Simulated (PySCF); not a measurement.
NMR shielding calculation, with input and output: C$_{6}$H$_{8}$F$_{2}$O

The run: NMR shielding calculation of C$_{6}$H$_{8}$F$_{2}$O. Method and program: GIAO PBE0/pcSseg-1 NMR shielding, non-relativistic, gas phase (PySCF 2.14.0).

The geometry comes from this level: GFN2-xTB. Figures and captions count atoms from 1; the log counts them from 0 in places.

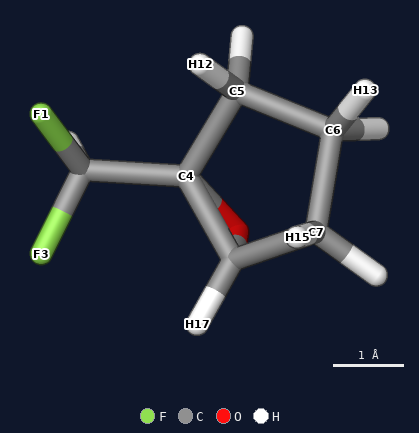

Fig. 1: The input geometry (stick view, seen at a tilt; atoms are numbered from 1 in the order of the input). Bond lengths as drawn: C–C 1.47 to 1.54 Å, C–F 1.35 to 1.36 Å, C–H 1.08 to 1.10 Å and C–O 1.40 to 1.41 Å.

Summary

```tsv
quantity	value
outcome	converged
total energy	−507.740342 hartree
HOMO	−7.97 eV
LUMO	1.45 eV
dipole moment	1.89 D
isotropic shielding, F	317.7 to 321.0 ppm
isotropic shielding, C	66.6 to 164.5 ppm
isotropic shielding, O	300.8 ppm
isotropic shielding, H	25.4 to 30.3 ppm
hardware	1 CPU thread, shared host
wall time	43 s
peak memory	0.87 GiB
```

Input
```
{"job": {"xc": "PBE0", "basis": "pcSseg-1", "kind": "nmr", "pop": false}, "charge": 0, "multiplicity": 1}
F      2.268025     1.027289    -0.973612
C      2.156484     0.006787    -0.087563
F      2.542238    -1.108917    -0.748529
C      0.731651    -0.104924     0.414230
C     -0.085595     1.158411     0.621025
C     -1.501903     0.617832     0.874649
C     -1.594105    -0.700961     0.090112
C     -0.171716    -1.215855     0.099074
O      0.482040    -1.124008     1.340685
H      2.876869     0.183383     0.726611
H      0.281810     1.755143     1.454791
H     -0.041745     1.758181    -0.289068
H     -2.268145     1.328566     0.573722
H     -1.618165     0.408845     1.937553
H     -1.895632    -0.530527    -0.944300
H     -2.288885    -1.401735     0.549771
H      0.119776    -2.045481    -0.531126
```

The first line tells a small driver script what to run in PySCF; the rest is the geometry in Å.

Run as:
```bash
OMP_NUM_THREADS=1 python <driver script> task.json out
```

Output
```
coarse grid: 14736 points
cycle   1  E = -507.5326622723  dE =  1.570e+00  |g| = 8.544e-01  |ddm| = 3.765e+00
cycle   2  E = -507.3678373255  dE =  1.648e-01  |g| = 1.321e+00  |ddm| = 1.506e+00
cycle   3  E = -507.6605327391  dE = -2.927e-01  |g| = 1.102e-01  |ddm| = 1.016e+00
cycle   4  E = -507.6622577918  dE = -1.725e-03  |g| = 6.237e-02  |ddm| = 1.303e-01
cycle   5  E = -507.6629766402  dE = -7.188e-04  |g| = 1.033e-02  |ddm| = 5.528e-02
cycle   6  E = -507.6629909603  dE = -1.432e-05  |g| = 4.642e-03  |ddm| = 1.125e-02
cycle   7  E = -507.6629952374  dE = -4.277e-06  |g| = 4.330e-04  |ddm| = 4.079e-03
final grid: 144640 points
cycle   8  E = -507.7403141838  dE = -5.274e-05  |g| = 1.187e-02  |ddm| = 4.211e-02
cycle   9  E = -507.7402771175  dE =  3.707e-05  |g| = 1.867e-02  |ddm| = 2.291e-02
cycle  10  E = -507.7403416860  dE = -6.457e-05  |g| = 1.620e-03  |ddm| = 1.409e-02
cycle  11  E = -507.7403422159  dE = -5.299e-07  |g| = 3.267e-04  |ddm| = 1.666e-03
cycle  12  E = -507.7403422328  dE = -1.691e-08  |g| = 1.187e-04  |ddm| = 3.797e-04
cycle  13  E = -507.7403422348  dE = -1.980e-09  |g| = 2.803e-05  |ddm| = 1.048e-04
cycle  14  E = -507.7403422349  dE = -1.247e-10  |g| = 8.658e-06  |ddm| = 2.966e-05
```

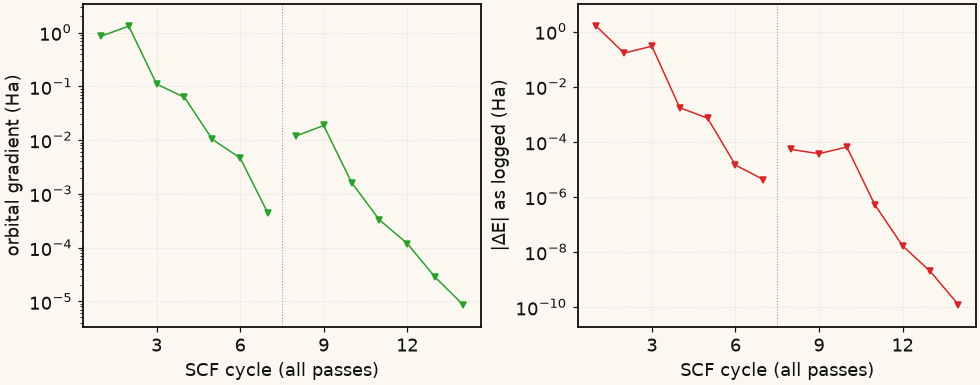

Fig. 2: Convergence of the self-consistent field: orbital gradient and size of the energy change against the SCF cycle. The dotted line marks the change from a coarse to the final integration grid. The first 7 cycles use a coarse grid, the final grid takes over at cycle 8, and the field converges after 14 cycles in all.

```
converged SCF energy = -507.7403422349

GIAO shielding tensors (ppm)
atom      isotropic    diamagn.    paramagn.     s11        s22        s33       span
  0 F      321.035     472.876    -151.842    212.504    343.473    407.127    194.623
  1 C       66.627     232.226    -165.598     50.013     69.905     79.965     29.952
  2 F      317.732     472.258    -154.527    225.053    358.757    369.384    144.331
  3 C      122.533     257.533    -134.999     85.855    102.101    179.644     93.789
  4 C      158.559     245.084     -86.526    139.558    163.509    172.609     33.051
  5 C      164.527     247.141     -82.615    140.538    172.795    180.247     39.709
  6 C      156.779     248.270     -91.491    139.304    158.842    172.191     32.886
  7 C      128.141     251.063    -122.922     83.928    125.327    175.169     91.241
  8 O      300.783     399.655     -98.872    155.691    358.035    388.622    232.931
  9 H       25.375      26.111      -0.736     23.354     23.481     29.290      5.936
 10 H       29.903      29.406       0.496     25.395     27.753     36.559     11.165
 11 H       29.834      30.434      -0.600     24.155     29.186     36.161     12.006
 12 H       30.135      28.921       1.214     24.911     27.534     37.962     13.051
 13 H       30.037      29.879       0.157     25.910     26.448     37.753     11.843
 14 H       30.255      30.390      -0.134     25.954     27.338     37.475     11.521
 15 H       29.742      29.009       0.733     25.368     26.881     36.977     11.609
 16 H       28.278      31.756      -3.478     21.983     26.770     36.080     14.096
```

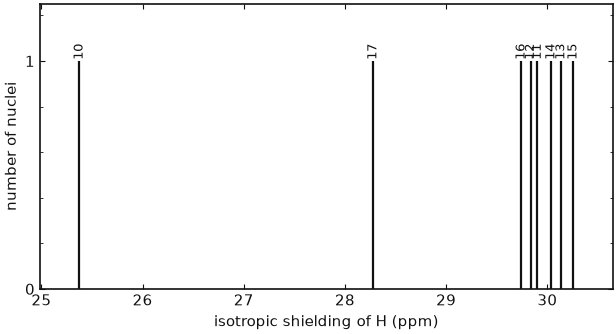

Fig. 3: Isotropic shieldings of the hydrogen nuclei in this fixed geometry, labelled by atom number; shielding grows to the right, so chemical shift grows to the left. The least shielded is H10 (25.4 ppm), the most shielded H15 (30.3 ppm).

Hardware: one thread of Arm Neoverse N1. The machine was shared with other jobs.
